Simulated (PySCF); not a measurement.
## Electronic structure of C7H4F2N (doublet) in real space

Input

```
{"job": {"kind": "epr", "basis": "pcH-1"}, "charge": 0, "multiplicity": 2}
C      2.813273    -0.354769     0.444965
C      1.725419    -0.328512    -0.059598
C      0.419713    -0.300161    -0.616437
C     -0.444773     0.930724    -0.471703
C      0.060368     2.073895     0.202298
N      0.460381     2.996782     0.747856
C     -0.773349    -0.302742     0.365164
C     -1.971138    -1.041519     0.100507
F     -2.397916    -1.973408     0.957987
F     -2.316545    -1.360201    -1.156073
H      3.775041    -0.374323     0.862353
H      0.291852    -0.874869    -1.526468
H     -1.114433     1.161773    -1.292800
H     -0.528571    -0.253143     1.419783
```

Launched as:

```sh
OMP_NUM_THREADS=1 python probes_run.py task.json out
```

Geometry: GFN2-xTB.

The calculation used UKS B3LYP, pcH-1 on C F H N, non-relativistic, mean-field spin-orbit, GIAO (PySCF 2.14.0, density-fitted response routines).

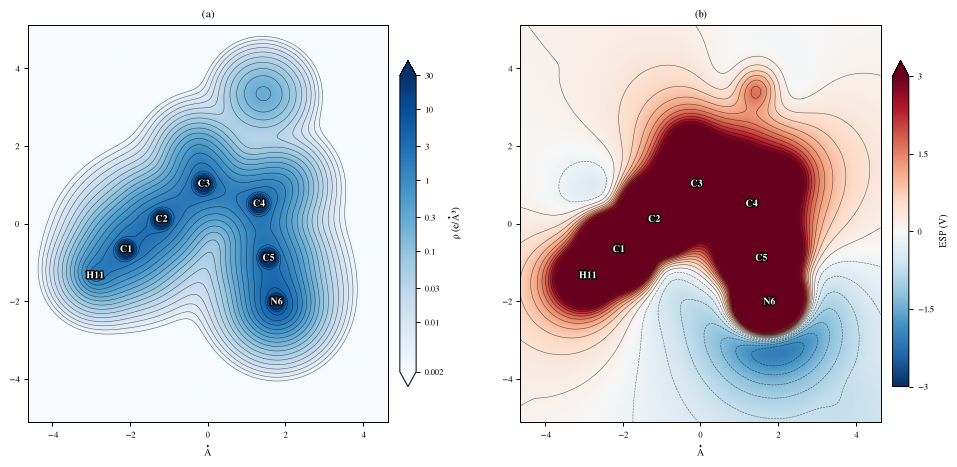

Figure 1. (a) total electron density; (b) electrostatic potential on the plane of atoms C2, C3 and C4.

Describe what can be read from this map.

Answer. Atoms in the plane: C, N and H. C–N (1.14 Å): ρ is about 3.6 e/Å³ halfway. C–C (1.20 Å): the density is about 2.8 e/Å³ at the midpoint. C–H (1.05 Å): the density is about 2.2 e/Å³ at the midpoint. In this plane, outside the dense part of the molecule, the potential is most negative (−2.1 V) near N6.

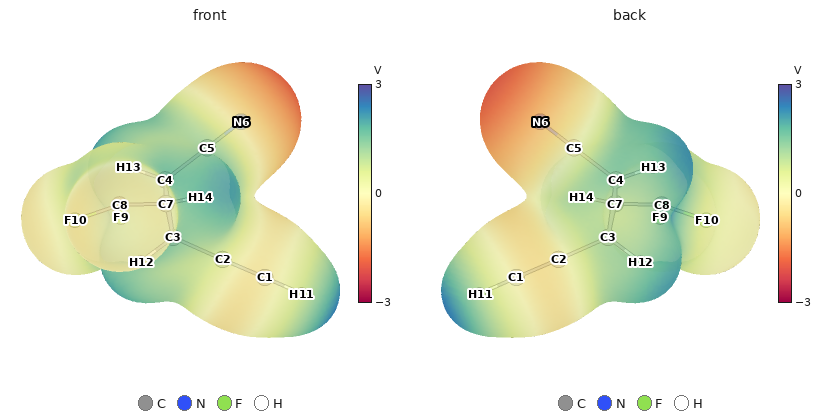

Figure 2. The molecular electrostatic potential painted on the density surface at 0.004 e/bohr³, seen from the front and from behind; the colour scale runs from red (negative) to blue (positive).

Where is the surface potential most negative and most positive?

Answer. The most negative region (about −1.9 V) lies over N6, the most positive (about +2.4 V) over H11. N6 is a likely acceptor of a hydrogen bond.

The PySCF run behind this (14 atoms in its input) took 77 s on one thread of Arm Neoverse V2, with a peak memory of 0.97 GiB. The host was shared with other jobs.
